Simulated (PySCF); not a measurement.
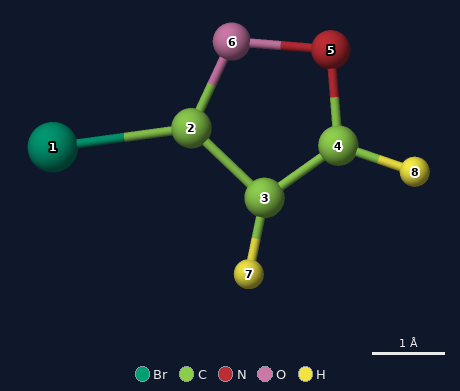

C3H2BrNO, before the relaxation. Style: ball-and-stick. Shown face on.

The start comes from MMFF94s. Its atoms were then displaced at random by about 0.03 Å.

These are results of PBE0-D3(BJ)/def2-SVP geometry optimisation, gas phase in PySCF 2.14.0, density-fitted response routines, not measurements.

```xyz
8

Br    2.8666    0.1461    0.5190
C     0.9388   -0.1696    0.2911
C    -0.0293    0.6582   -0.3216
C    -1.0716   -0.0505   -0.2118
N    -1.0143   -1.2560    0.3723
O     0.3336   -1.2810    0.7120
H     0.2270    1.6321   -0.7301
H    -2.1126    0.2349   -0.5592
```

Predict the outcome.

Answer. The largest move after the best rigid fit is that of Br1, 0.14 Å. Largest moves by element: Br 0.14 Å, C 0.08 Å, N 0.08 Å, H 0.06 Å, O 0.06 Å. Among the contacts that change: C3–C4 1.265 → 1.420 Å, Br1–C2 1.967 → 1.845 Å, C2–C3 1.413 → 1.364 Å, C4–H8 1.134 → 1.090 Å. Among the angles between lasting bonds that change: C3–C4–N5 120.4° → 112.2°, C4–C3–H7 136.8° → 129.7°, C2–C3–H7 121.7° → 128.3°. The energy falls by 23.3 kcal/mol in 9 geometry steps.

The structure at the end:

```xyz
8

Br    2.7759    0.0485    0.5637
C     0.9636   -0.1342    0.2685
C     0.0491    0.6885   -0.3207
C    -1.1458   -0.0697   -0.2088
N    -0.9479   -1.2177    0.3855
O     0.3846   -1.2573    0.6866
H     0.2093    1.6691   -0.7578
H    -2.1505    0.1873   -0.5451
```

The end point in the same view:

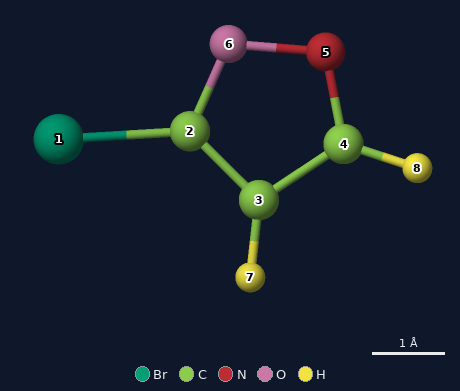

Time and hardware: the PBE0-D3(BJ)/def2-SVP geometry optimisation behind this (8 atoms in its input) took 51 s (wall time) on one thread of Arm Neoverse V1, with a peak memory of 0.46 GiB. The host was shared with other jobs.
